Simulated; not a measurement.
# Layer-resolved density of states of honeycomb AlP bilayer

The density of states of honeycomb AlP bilayer, projected onto the atoms of each layer (PBE-D3(BJ), 42 × 42 k-points in the plane). Symbols along the top name the layers, the dashed line is the valence edge. The brightest or darkest 1 % of values share one colour.

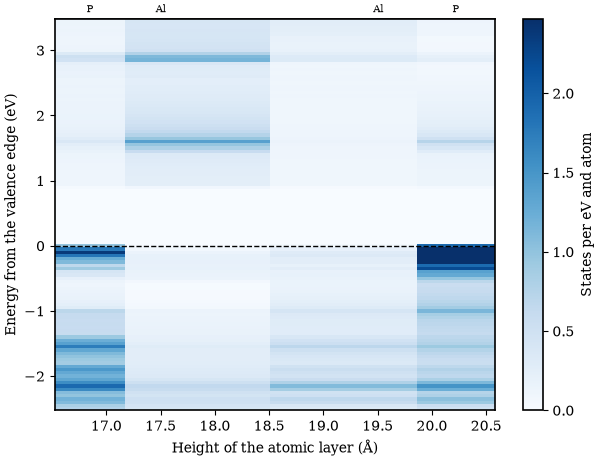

On this mesh of k-points the gap is 0.89 eV, and no layer has states in it. In the top 1 eV of the valence band the P layer at 20.2 Å has the most states per atom (1.72 per eV), in the lowest 1 eV of the conduction band the Al layer at 17.5 Å (0.48). The sheet is a model: the run doesn't tell whether it can be made.

Values given without a source come from calculations.

Cost of the run (SCF, bands and DOS, PBE-D3(BJ), AlP, 4 atoms, k-mesh 42×42×1, cutoff 420 eV): 61 s of wall time on 4 threads of Intel Xeon Platinum 8259CL at 2.50GHz (Skylake/Cascade Lake), shared host.
